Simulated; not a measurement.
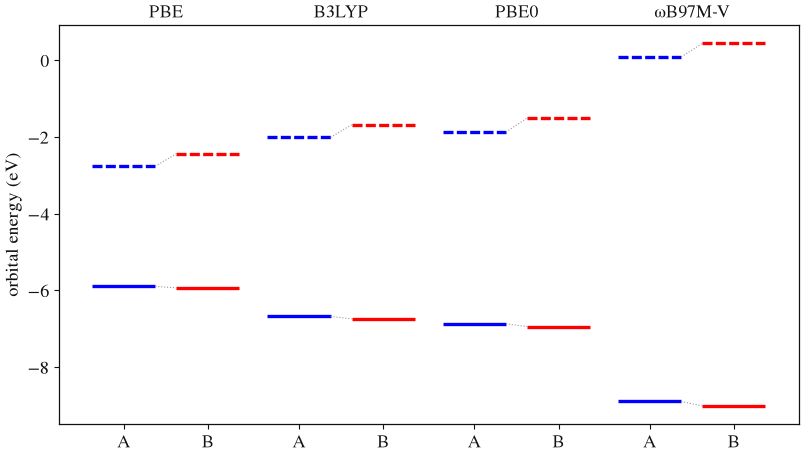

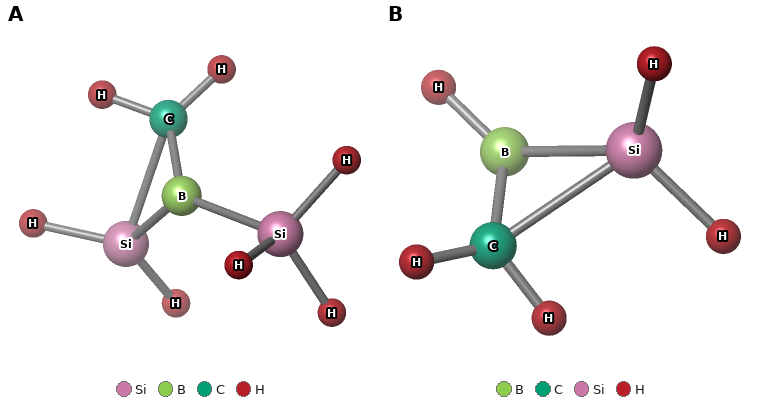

One change: A, CH₇BSi₂ (SMILES [SiH3]B1C[SiH2]1), becomes B, CH₅BSi (SMILES B1C[SiH2]1). SiH₃ on B is replaced by H. HOMO (solid) and LUMO (dashed) computed in def2-TZVPP at PBE0-D4/def2-TZVP geometries, both minima by their frequencies, gas phase. Empty levels above zero depend strongly on the basis.

Q: What does the change do to HOMO and LUMO?

A: PBE: the HOMO falls by 0.04 eV, the LUMO rises by 0.32 eV, and the separation goes from 3.13 to 3.49 eV. B3LYP: the HOMO falls by 0.07 eV, the LUMO rises by 0.33 eV, and the separation goes from 4.66 to 5.06 eV. PBE0: the HOMO falls by 0.07 eV, the LUMO rises by 0.36 eV, and the separation goes from 5.00 to 5.43 eV. ωB97M-V: the HOMO falls by 0.12 eV, the LUMO rises by 0.35 eV, and the separation goes from 8.98 to 9.45 eV.

Q: Do the functionals agree on the effect?

A: They agree on the direction for both levels; the HOMO shift lies between −0.12 and −0.04 eV and the LUMO shift between 0.32 and 0.36 eV, while the separations themselves differ by up to 6.0 eV between functionals.
